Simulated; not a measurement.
Run report: SrSn$_{2}$Hg$_{2}$, single-point calculation

The run: single-point calculation of SrSn$_{2}$Hg$_{2}$ (5 atoms in the cell). Method and program: DFT, PBE, plane waves, PAW.

The structure was built on a prototype by a generator; it need not be a known phase.

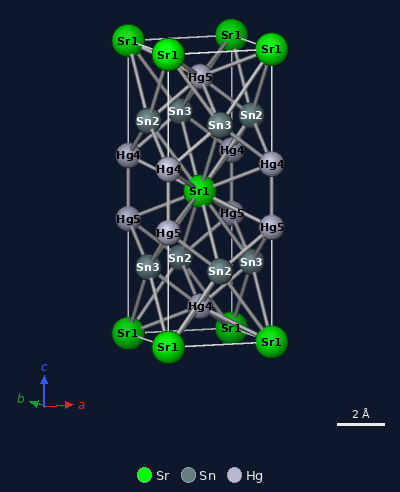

Fig. 1: The input geometry (ball-and-stick view of the cell 2 times as large as that of the calculation, set on its symmetry axes, seen slightly off an axis; atoms are numbered from 1 in the order of the input). An atom can appear more than once, as a periodic image.

**Input file**
```yaml
crystal:
  lattice:
    - [-2.4008164372, 2.4008164372, 6.4070301484]
    - [2.4008164372, -2.4008164372, 6.4070301484]
    - [2.4008164372, 2.4008164372, -6.4070301484]
  atoms:
    - { symbol: Sr, position: [0.0, 0.0, 0.0] }
    - { symbol: Sn, position: [0.25, 0.75, 0.5] }
    - { symbol: Sn, position: [0.75, 0.25, 0.5] }
    - { symbol: Hg, position: [0.6080772977, 0.6080772977, 0.0] }
    - { symbol: Hg, position: [0.3919227023, 0.3919227023, 0.0] }
basis:
  ecutwfc: 420
kpoints:
  mp_grid: { grid: [12, 12, 12] }
hamiltonian:
  xc: pbe
scf:
  occupations: { method: gaussian, width: 0.1 }
  algorithm: direct_min
output:
  forces: true
  eigenvalues: true
  stress: true
```

Run as:
```bash
dft run input.yaml --threads 1 --pin off --max-ram 2560MiB --backend cpu --events-out ev --progress --plain --runs-dir out
```

**What the program printed**
```
basis.fft_grid_basis auto: the FFT boxes are laid along the combinations [[1, 0, 1], [0, 1, 1], [0, 0, 1]] of the cell's own vectors, 4.802, 4.802 and 7.251 Å long. The dense box has 36×36×50 points. Along the cell's own vectors, as sized, it would have 50×50×50, 1.93 times as many. Of the 16 symmetry operations that the crystal satisfies within crystal.symmetry.tolerance (time reversal apart; of a slab, those that keep its plane) the dense box along the cell's own vectors carries 16, and the one as laid loses 12 of those. basis.fft_grid_basis: typed keeps the cell's own vectors: state it where this run's energies or levels are differenced outside the engine with another run's, or held beside a run that keeps those vectors.
Engine: dft, aarch64-unknown-linux-gnu
Pseudopotentials: kind: paw
Pseudopotential: Sr, paw, valence charge 10, recommended cutoff 420 eV (normal), Sr.paw
Pseudopotential: Sn, paw, valence charge 14, recommended cutoff 420 eV (normal), Sn.paw
Pseudopotential: Hg, paw, valence charge 20, recommended cutoff 420 eV (normal), Hg.paw
Functional definition: PBE
  parameter kappa = 0.804
  parameter beta = 0.06672455060314922
  exchange = pbe_x(kappa = kappa, mu = beta*pi^2/3)
  correlation = pbe_c(beta = beta)
Error: memory limit exceeded: the `scf loop` phase needs 2.61 GiB against the run's memory maximum of 2.50 GiB; largest carriers: free-energy minimisation 1.85 GiB, wavefunctions 0.33 GiB, unmodelled-tail allowance 0.28 GiB, ion tables 0.05 GiB, plane-wave basis 0.03 GiB; this run sums exchange and correlation above basis.xc_grid: 1 (its plan line states the level, which a resume's fixed deck keeps): xc box scratch, where this phase holds it, is freed by typing basis.xc_grid: 1 where that is served, the dense box, on which forces and the stress change with where the atoms sit on the grid; above 1 it holds sets of fields, each of the dense FFT grid's size, one where xc_sum_sets_ram_shed is told, and more where that grid is small for the threads, which a lower --threads can ease, or where more sets divide its points along the first axis more evenly among the threads; basis.xc_grid: 2 can take less where it holds more than four sets; beside a kernel that the sum folds it holds no such fields, which stand under nonlocal-correlation fold; on files that bring a core charge a lower level frees more under converged xc re-evaluation or converged xc re-evaluation excess, where this phase holds it, and far more under ion tables or, behind the SCF, source scf tables, which hold that charge on the exchange–correlation grid, the cube of the level in points for each point of the dense grid (where the key is left out runs that use forces, runs that use the stress, dielectric runs by a finite field, finite-displacement phonons, runs of phonons.displacement_patterns under a GGA or a meta-GGA, phonons by method: dfpt, dielectric runs by the response, runs on support functions, runs on PAW files under a meta-GGA or a hybrid on one, runs at kind: all_electron or under a hybrid on a GGA, runs under a text's formulas of a gradient, and runs on PAW files that evaluate rPW86 or Becke's exchange or LYP's correlation can take a finer level, which can go by the root key accuracy; a number is taken as typed; a frozen pass over a finer state takes that state's level too); a lower level also moves a phonon response's frequencies, a U that a linear-response series measures and a field's Born charges, by the response (dielectric, § Limitations, in the input reference) or by a finite field; with basis.ecutrho_ratio left out a phonons.method: dfpt run under a GGA can take a denser grid at level 1, and more memory; under checkpoint.post_process_only, output.atomic_orbital_hamiltonian's pass stands at its saved state's level: that level is lowered only in the run that saves the state, and a lower --threads takes less chiefly on a dense grid that is small for the threads; wavefunction blocks cannot be spilled: direct minimisation (scf.algorithm: direct_min) keeps further sets of wavefunction blocks in memory
with nothing else changed it takes a maximum of at least 2.62 GiB, with nothing to spare, and 2.88 GiB leaves up to a tenth: --max-ram 2.88GiB where that set the maximum, else more of the term that did, and with no share typed, where 2.88 GiB is over 0.88 of the host's memory or its container's limit, a share of 0.88 or more that holds the maximum too (--max-ram-frac F), where one does; The budget is ten elevenths of this run's memory maximum, which was set by `override`, `--max-ram`. Only more of that lifts it, as far as the next of its terms, where there is one: `probe`, the memory found free on the host or within its container's limit (plus what this process already holds); `hard-limit-fraction`, `--max-ram-frac`'s share of the host's memory or its container's limit, at most the whole. Or run on fewer --threads (every phase holds memory for each worker), or reduce the deck (k-points, bands, cutoff, basis.xc_grid; a resume cannot: its deck is fixed); --dry-run prints the memory plan (there is none under scf.eigensolver.kind: dense, nor of a phonons: deck that is refused for the q-mesh of its integrals; under relax.cell it leaves out what runs after the relaxation; the manual's page Python interface lists what else it leaves out, under The engine at run.memory_plan())
```

**Outcome**

- outcome: refused by the program
- space group (tolerance 0.01 Å): I4/mmm (139)
- hardware: 1 thread of Arm Neoverse V1, 24 GiB of memory available, shared host

Settings chosen away from the usual ones: scf.algorithm set to direct_min. The program refused the input: “memory limit exceeded: the `scf loop` phase needs 2.61 GiB against the run's memory maximum of 2.50 GiB; largest carriers: free-energy minimisation 1.85 GiB, wavefunctions 0.33 GiB, unmodelled-tail allowance 0.28 GiB, ion tables 0.05 GiB, plane-wave basis 0.03 GiB …”

Cost: the run behind this (5 atoms in its input) lasted 1.1 s of wall time on one thread of Arm Neoverse V1. The machine was shared, and the program was a development build.
